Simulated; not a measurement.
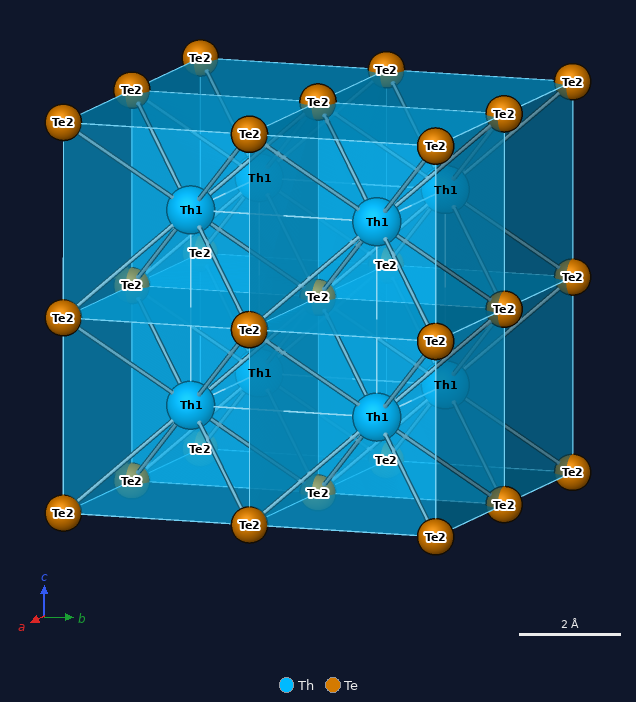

The structure as given in the input (polyhedral view of the cell of the calculation, seen slightly off an axis; polyhedra are completed across the faces of the cell; atoms are numbered from 1 in the order of the input).

# Two runs on ThTe

System: ThTe (Pm-3m, 2 atoms in the cell).
Method of run 1: DFT PBE, scalar-relativistic, plane waves, PAW, no spin polarisation.

Text and figures count atoms from 1; the logs count them from 0 in places.

Input file, run 1:
```yaml
crystal:
  lattice:
    - [3.9348969385, 0.0, 0.0]
    - [0.0, 3.9348969385, 0.0]
    - [0.0, 0.0, 3.9348969385]
  atoms:
    - { symbol: Th, position: [0.0, 0.0, 0.0] }
    - { symbol: Te, position: [0.5, 0.5, 0.5] }
basis:
  ecutwfc: 420
  ecutrho_ratio: 4
kpoints:
  mp_grid: { grid: [6, 6, 6] }
hamiltonian:
  xc: pbe
scf:
  occupations: { method: gaussian, width: 0.05 }
output:
  forces: true
  stress: true
  eigenvalues: true
```

Launched with:
```bash
dft run input.yaml --threads 8 --pin off --max-ram 12288MiB --backend cpu --events-out ev --progress --plain --runs-dir out
```

Hardware: 8 threads of Arm Neoverse V2, 24 GiB of memory available, shared host.

Output, shortened to warnings, some set-up lines, iterations and results (run 1):
```
Basis set: ecut = 420 eV, 1213 PW (Γ), exchange–correlation on 54×54×54 points (8 copies of the dense FFT grid, shifted against one another)
Symmetry: 48 space group operations
k-points: 20 of 216
Initial density: superposition of atomic densities (neutral atoms: chi_scale 0, normalization atom), corrected by the library's trained network
[...]
SCF iter   1: F=—  HF=-20215.800704 eV  |F-HF|=—  |Δ(HF+E_count)|=         —  Δρ=6.11e-3  dr2=2.23e-2  ethr=1.77e-3  ⟨swp⟩=5.5  Hψ=1634  notcnv=0
SCF iter   2: F=—  HF=-20215.796435 eV  |F-HF|=—  |Δ(HF+E_count)|=   4.27e-3  Δρ=3.24e-3  dr2=5.88e-3  ethr=7.98e-5  ⟨swp⟩=2.6  Hψ=795  notcnv=0  defer=3
SCF iter   3: F=—  HF=-20215.795591 eV  |F-HF|=—  |Δ(HF+E_count)|=   8.44e-4  Δρ=6.30e-4  dr2=2.24e-4  ethr=2.10e-5  ⟨swp⟩=2.5  Hψ=648  notcnv=0  defer=3
SCF iter   4: F=—  HF=-20215.795568 eV  |F-HF|=—  |Δ(HF+E_count)|=   2.30e-5  Δρ=1.90e-4  dr2=2.07e-5  ethr=8.01e-7  ⟨swp⟩=2.0  Hψ=601  notcnv=0  defer=3
SCF iter   5: F=—  HF=-20215.795602 eV  |F-HF|=—  |Δ(HF+E_count)|=   3.37e-5  Δρ=3.98e-5  dr2=5.40e-7  ethr=7.38e-8  ⟨swp⟩=2.0  Hψ=430  notcnv=0  defer=3
SCF iter   6: F=-20215.795602 eV  HF=-20215.795602 eV  |F-HF|=3.23e-8  |Δ(HF+E_count)|=   1.45e-7  Δρ=7.08e-6  dr2=2.28e-8  ethr=3.57e-10  ⟨swp⟩=7.7  Hψ=1975  notcnv=0
SCF 1 converged in 6 iterations: F = -20215.795602 eV  dr2 = 2.28e-8
SCF converged after 6 iterations
Free energy (F): -20215.795602 eV
Harris-Foulkes:  -20215.795602 eV  (|F-HF|=3.23e-8)
Internal energy: -20215.795602 eV  (E = F + TS)
E sigma→0 (E₀):  -20215.795602 eV
Fermi energy:    14.237644 eV
--- Per-component energies (eV) ---
  E_band       = -213.106061
  E_kinetic    = 403.973860
  E_local      = -1450.133068  (includes V_loc(G=0)·N_el)
  E_nonlocal   = -152.704432
  E_hartree    = 847.271478
  E_xc         = -512.774209
  E_vxc        = -281.447374  (∫ρ·V_xc dr)
  E_paw        = -16711.371677  (= ΣΔE_a)
  E_vpaw       = -427.331483  (= ΣTr[D̂ρ^β])
  E_aug_tail   = -0.000213  (compensation charges beyond the density's cutoff)
  E_ewald      = -2640.057341
  E_smearing   = -0.000000  (= −TS)
  E_closure    = -0.000000  (closes the sum)
  Σ components = -20215.795602   (vs F -20215.795602, Δ=0.00e0)
--- Forces (eV/Å), atoms counted from 1 ---
  atom   1  Th    -0.00000000    -0.00000000    -0.00000000
  atom   2  Te     0.00000000     0.00000000     0.00000000
  max |Σ_I F_I| component: 8.68e-30 eV/Å
--- Stress (GPa, compression-positive) ---
       -4.942238       0.000000       0.000000
       -0.000000      -4.942238       0.000000
       -0.000000       0.000000      -4.942238
  P = ⅓ Tr σ = -4.9422 GPa (-49.422 kbar)
```

For run 2 the input was changed thus:
```diff
-    - [3.9348969385, 0.0, 0.0]
-    - [0.0, 3.9348969385, 0.0]
-    - [0.0, 0.0, 3.9348969385]
+    - [3.8475152487, 0.0, 0.0]
+    - [0.0, 3.8475152487, 0.0]
+    - [0.0, 0.0, 3.8475152487]
```

Predict how the results change.

With the same functional and potentials, run 2 lies 32.5 meV per atom lower. The pressure goes from −4.94 to 0.01 GPa. The volume per atom goes from 30.46 to 28.48 Å³. The cell is scaled evenly with the atoms at fixed fractional positions, so −ΔP/Δ ln V estimates the bulk modulus midway between the two volumes: about 74 GPa. The number of SCF iterations is the same. The plane waves at Γ go from 1213 to 1141.

Output, shortened to warnings, some set-up lines, iterations and results (run 2):
```
Basis set: ecut = 420 eV, 1141 PW (Γ), exchange–correlation on 54×54×54 points (8 copies of the dense FFT grid, shifted against one another)
Symmetry: 48 space group operations
k-points: 20 of 216
Initial density: superposition of atomic densities (neutral atoms: chi_scale 0, normalization atom), corrected by the library's trained network
[...]
SCF iter   1: F=—  HF=-20215.865127 eV  |F-HF|=—  |Δ(HF+E_count)|=         —  Δρ=6.15e-3  dr2=1.95e-2  ethr=1.77e-3  ⟨swp⟩=5.5  Hψ=1629  notcnv=0
SCF iter   2: F=—  HF=-20215.861415 eV  |F-HF|=—  |Δ(HF+E_count)|=   3.71e-3  Δρ=3.37e-3  dr2=5.74e-3  ethr=6.96e-5  ⟨swp⟩=2.3  Hψ=755  notcnv=0  defer=4
SCF iter   3: F=—  HF=-20215.860548 eV  |F-HF|=—  |Δ(HF+E_count)|=   8.67e-4  Δρ=5.30e-4  dr2=1.48e-4  ethr=2.05e-5  ⟨swp⟩=2.3  Hψ=616  notcnv=0  defer=4
SCF iter   4: F=—  HF=-20215.860531 eV  |F-HF|=—  |Δ(HF+E_count)|=   1.80e-5  Δρ=1.61e-4  dr2=1.40e-5  ethr=5.29e-7  ⟨swp⟩=2.0  Hψ=606  notcnv=0  defer=4
SCF iter   5: F=—  HF=-20215.860555 eV  |F-HF|=—  |Δ(HF+E_count)|=   2.42e-5  Δρ=3.64e-5  dr2=3.94e-7  ethr=5.01e-8  ⟨swp⟩=2.0  Hψ=476  notcnv=0  defer=4
SCF iter   6: F=-20215.860555 eV  HF=-20215.860555 eV  |F-HF|=2.63e-8  |Δ(HF+E_count)|=   1.05e-7  Δρ=6.84e-6  dr2=1.85e-8  ethr=3.57e-10  ⟨swp⟩=7.5  Hψ=1909  notcnv=0
SCF 1 converged in 6 iterations: F = -20215.860555 eV  dr2 = 1.85e-8
SCF converged after 6 iterations
Free energy (F): -20215.860555 eV
Harris-Foulkes:  -20215.860555 eV  (|F-HF|=2.63e-8)
Internal energy: -20215.860555 eV  (E = F + TS)
E sigma→0 (E₀):  -20215.860555 eV
Fermi energy:    15.409569 eV
--- Per-component energies (eV) ---
  E_band       = -181.680673
  E_kinetic    = 407.149075
  E_local      = -1364.209028  (includes V_loc(G=0)·N_el)
  E_nonlocal   = -152.296053
  E_hartree    = 819.252677
  E_xc         = -514.186764
  E_vxc        = -283.369828  (∫ρ·V_xc dr)
  E_paw        = -16711.554080  (= ΣΔE_a)
  E_vpaw       = -427.454496  (= ΣTr[D̂ρ^β])
  E_aug_tail   = -0.000170  (compensation charges beyond the density's cutoff)
  E_ewald      = -2700.016212
  E_smearing   = -0.000000  (= −TS)
  E_closure    = 0.000000  (closes the sum)
  Σ components = -20215.860555   (vs F -20215.860555, Δ=0.00e0)
--- Forces (eV/Å), atoms counted from 1 ---
  atom   1  Th    -0.00000000     0.00000000    -0.00000000
  atom   2  Te     0.00000000     0.00000000    -0.00000000
  max |Σ_I F_I| component: 1.26e-29 eV/Å
--- Stress (GPa, compression-positive) ---
        0.010633       0.000000       0.000000
       -0.000000       0.010633       0.000000
        0.000000       0.000000       0.010633
  P = ⅓ Tr σ = 0.0106 GPa (0.106 kbar)
```

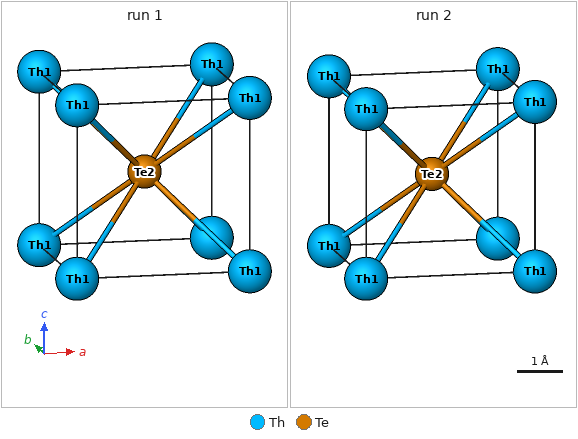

The two input geometries at one scale (ball-and-stick view of the cell of the calculation, seen slightly off an axis). The atoms keep their places relative to the cell (all moves are under 0.005 Å). Cell: a = b = c 3.935 → 3.848 Å (−2.2 %). Volume −6.5 %. Among the contacts that change: Th1–Te2 3.408 → 3.332 Å.

The two runs side by side:

```tsv
quantity	run 1	run 2
outcome	converged	converged
free energy per atom (eV)	−10107.8978	−10107.9303
gap on the mesh (eV)	0.00	0.00
pressure (GPa)	−4.94	0.01
volume per atom (Å³)	30.46	28.48
largest force (eV/Å)	0.000	0.000
SCF iterations	6	6
irreducible k-points	20	20
plane waves at Γ	1213	1141
```

For both runs: Spin–orbit coupling is left out, which matters for Th.

Run times: of two timed runs behind this (PBE single point; inputs of 2 atoms), the shorter took 0.34 s of wall time and the longer 0.36 s, on 8 threads of Arm Neoverse V2. The machines were shared, so the times are rough. The program was a development build.
